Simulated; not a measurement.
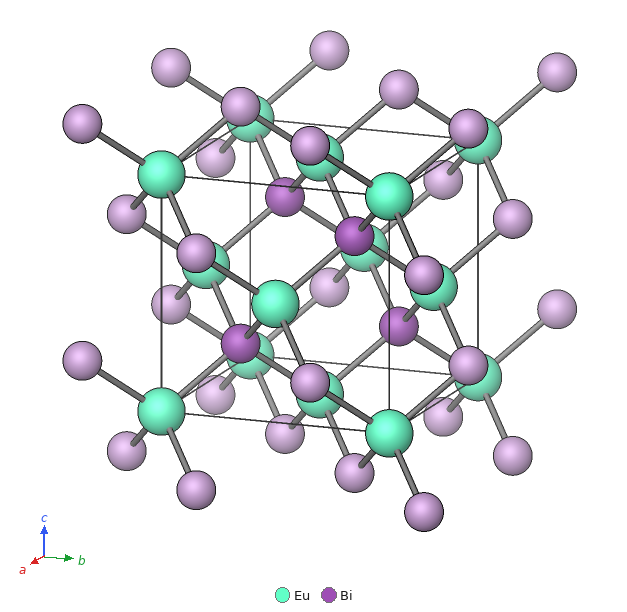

Structure drawing (ball-and-stick), viewed slightly off an axis. The edges of the conventional unit cell are marked. Bonds that leave the box are completed with the atoms at their other ends, in fainter colours.

EuBi, zinc blende (sphalerite type), space group F-43m (No. 216), a = 7.422 Å, b = 7.422 Å, c = 7.422 Å, α = 90.00°, β = 90.00°, γ = 90.00°. The structure was taken from a structure type filled with these elements by a generator (whether the compound takes this form wasn't checked). Earlier steps of the study may have refined or changed the cell and positions. The program was used for an electronic-structure calculation on it.

This one geometry was computed with an electronic-structure code (DFT, plane waves, PAW) at five levels of theory: PBEsol, PBE with spin-orbit coupling, LDA, PBE and r2SCAN.

> Which level gives the highest pressure at this volume, and what does that say about its equilibrium volume?

Highest: PBE with spin-orbit coupling (0.0 GPa), PBE (0.0 GPa) and r2SCAN (-0.2 GPa), which points to the largest equilibrium volume. Lowest, with the smallest volume: LDA (-2.1 GPa). Levels within 0.5 GPa of each other can't be told apart.

> How does the band gap change with the level of theory?

All levels give a metal.

> Collect the results in a table.

| level | cutoff (eV) | k-mesh of the run's cell | gap (eV) | pressure (GPa) | absolute moment (μB/atom) |
| --- | --- | --- | --- | --- | --- |
| PBEsol | 420 | 8×8×8 | metal | -1.2 | 3.64 |
| PBE with spin-orbit coupling | 420 | 8×8×8 | metal | 0.0 | 3.47 |
| LDA | 420 | 8×8×8 | metal | -2.1 | 3.63 |
| PBE | 420 | 8×8×8 | metal | 0.0 | 3.66 |
| r2SCAN | 500 | 8×8×8 | metal | -0.2 | 3.72 |

Gaps are taken on the k-mesh, the band path or extra points of each run.

Wall-clock times with 2 atoms in the input: LDA single point, 7.6 s; PBEsol single point, 7.9 s; PBE single point, 11 s; r2SCAN single point, 29 s; PBE single point with spin-orbit coupling, 2.5 min. They ran on 2 threads of AMD EPYC 7R43 (Zen 3). Launch command: `dft run input.yaml --threads 2 --pin off --max-ram 2662MiB --backend cpu --events-out ev --progress --plain --runs-dir out`. This isn't a like-for-like benchmark. The hosts were shared with other jobs. The program was a development build.
